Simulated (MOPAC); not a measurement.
**Geometry relaxation, with input and output: C₂H₆Cl₂SSi**

The run: geometry relaxation of C₂H₆Cl₂SSi, SMILES CS[Si](C)(Cl)Cl. Method and program: PM3, closed shell, COSMO solvent hexane (MOPAC 23.2.5).

The run did not end well. The atoms were displaced at random from an optimised geometry.

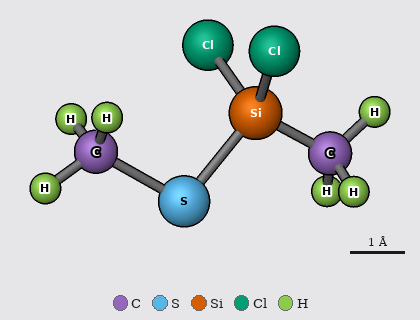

*The starting structure (ball-and-stick view, seen at a tilt).*

## Input (c2h6cl2ssi.mop)
```
PM3 CHARGE=0 ITRY=74 EPS=1.88 CYCLES=1 THREADS=1 AUX(PRECISION=6)
optimise of C2H6Cl2SSi
CS[Si](C)(Cl)Cl
C     0.000000  0    0.000000  0    0.000000  0   0   0   0
S     1.964157  1    0.000000  0    0.000000  0   1   0   0
Si    2.173677  1  101.984050  1    0.000000  0   2   1   0
C     1.678634  1  103.396670  1 -176.157360  1   3   2   1
Cl    2.021634  1  111.742580  1  121.915350  1   3   4   2
Cl    2.073152  1  115.201400  1 -119.053100  1   3   4   2
H     1.229605  1  117.412380  1 -176.412360  1   1   2   3
H     1.087280  1  101.239820  1  128.212240  1   1   7   2
H     1.180957  1  110.408760  1 -106.789820  1   1   8   7
H     1.210361  1  112.919200  1  -64.175490  1   4   3   5
H     1.097720  1  110.499030  1 -130.991390  1   4  10   3
H     1.198783  1   98.226000  1  102.567830  1   4  11  10
```

Run as:
```bash
mopac c2h6cl2ssi.mop
```

## Output
```
MOPAC v23.2.5
PM3 CALCULATION RESULTS

 *  PM3        - The PM3 Hamiltonian to be used
 *
 *
 *
 *                 CHARGE ON SYSTEM = 0
 *
 *
 *
 *  EPS=1.88   - USE COSMO IMPLICIT SOLVATION MODEL
 *  THREADS=1  - MULTI-THREADING NOT USED
 *  CYCLES=    - DO A MAXIMUM OF 1 STEPS
 *  ITRY=      - DO A MAXIMUM OF    74 ITERATIONS FOR SCF
 *  AUX        - OUTPUT AUXILIARY INFORMATION
PM3 CHARGE=0 ITRY=74 EPS=1.88 CYCLES=1 THREADS=1 AUX(PRECISION=6)
 optimise of C2H6Cl2SSi
 CS[Si](C)(Cl)Cl
  ATOM    CHEMICAL      BOND LENGTH      BOND ANGLE     TWIST ANGLE
 NUMBER    SYMBOL       (ANGSTROMS)      (DEGREES)       (DEGREES)
   (I)                     NA:I           NB:NA:I       NC:NB:NA:I       NA    NB    NC
     1       C          0.00000000       0.0000000       0.0000000        0     0     0
     2       S          1.96415700  *    0.0000000       0.0000000        1     0     0
     3      Si          2.17367700  *  101.9840500  *    0.0000000        2     1     0
     4       C          1.67863400  *  103.3966700  * -176.1573600  *     3     2     1
     5      Cl          2.02163400  *  111.7425800  *  121.9153500  *     3     4     2
     6      Cl          2.07315200  *  115.2014000  * -119.0531000  *     3     4     2
     7       H          1.22960500  *  117.4123800  * -176.4123600  *     1     2     3
     8       H          1.08728000  *  101.2398200  *  128.2122400  *     1     7     2
     9       H          1.18095700  *  110.4087600  * -106.7898200  *     1     8     7
    10       H          1.21036100  *  112.9192000  *  -64.1754900  *     4     3     5
    11       H          1.09772000  *  110.4990300  * -130.9913900  *     4    10     3
    12       H          1.19878300  *   98.2260000  *  102.5678300  *     4    11    10

          CARTESIAN COORDINATES

    NO.       ATOM           X           Y           Z

     1         C          0.0000      0.0000      0.0000
     2         S          1.9642      0.0000      0.0000
     3        Si          2.4155      2.1263      0.0000
     4         C          4.0900      2.1684     -0.1094
     5        Cl          1.7490      3.0776      1.6546
     6        Cl          1.4054      3.0375     -1.5644
     7         H         -0.5661     -1.0894      0.0683
     8         H         -0.4880      0.4384     -0.8671
     9         H         -0.3757      0.5207      0.9912
    10         H          4.5257      3.2900     -0.2410
    11         H          4.6281      1.6380      0.6869
    12         H          4.6255      1.6539     -1.0505

           Empirical Formula: C2 H6 S Si Cl2  =    12 atoms

      MOLECULAR POINT GROUP   :   C1

      RHF CALCULATION, NO. OF DOUBLY OCCUPIED LEVELS = 19

          Geometry optimization using EF

          DIAGONAL MATRIX USED AS START HESSIAN

 CYCLE:     1 TIME:   0.012 TIME LEFT:  2.00D  GRAD.:   160.190 HEAT: -75.29371

          EXCESS NUMBER OF OPTIMIZATION CYCLES

          CURRENT VALUE OF GRADIENT NORM =   87.504468

          CURRENT VALUE OF GEOMETRY

 PM3 CHARGE=0 ITRY=74 EPS=1.88 CYCLES=1 THREADS=1 AUX(PRECISION=6)
 optimise of C2H6Cl2SSi
 CS[Si](C)(Cl)Cl
  C     0.00000000 +0    0.0000000 +0    0.0000000 +0     0     0     0
  S     1.89370904 +1    0.0000000 +0    0.0000000 +0     1     0     0
 Si     2.19240499 +1  102.2348849 +1    0.0000000 +0     2     1     0
  C     1.74636305 +1  104.8307451 +1 -176.2915050 +1     3     2     1
 Cl     2.03670628 +1  112.0008907 +1  122.7167180 +1     3     4     2
 Cl     2.07940608 +1  114.8468501 +1 -120.4682936 +1     3     4     2
  H     1.15635926 +1  116.3288356 +1 -176.4915463 +1     1     2     3
  H     1.08529741 +1  102.3876152 +1  126.2922722 +1     1     7     2
  H     1.12529327 +1  110.1282187 +1 -108.2657521 +1     1     8     7
  H     1.15056467 +1  113.1005454 +1  -64.1819956 +1     4     3     5
  H     1.09952256 +1  109.4808633 +1 -131.9864566 +1     4    10     3
  H     1.14623766 +1   99.2444752 +1  104.3391443 +1     4    11    10

 *                                                                            *
 *     Error and normal termination messages reported in this calculation     *
 *                                                                            *
 * EXCESS NUMBER OF OPTIMIZATION CYCLES                                       *
 * JOB ENDED NORMALLY                                                         *
 *                                                                            *

 TOTAL JOB TIME:             0.03 SECONDS

 == MOPAC DONE ==
```

## Outcome

| quantity | value |
| --- | --- |
| outcome | not converged |
| basis functions | 30 |
| hardware | 1 thread of Arm Neoverse N1, 98 GiB of memory available, shared host |
| peak memory | 0.11 GiB |

## Diagnosis

Some settings of this run were drawn to be unusual or wrong. The run did not converge. Its last values aren't those of a finished run. Notes on the run: EXCESS NUMBER OF OPTIMIZATION CYCLES.
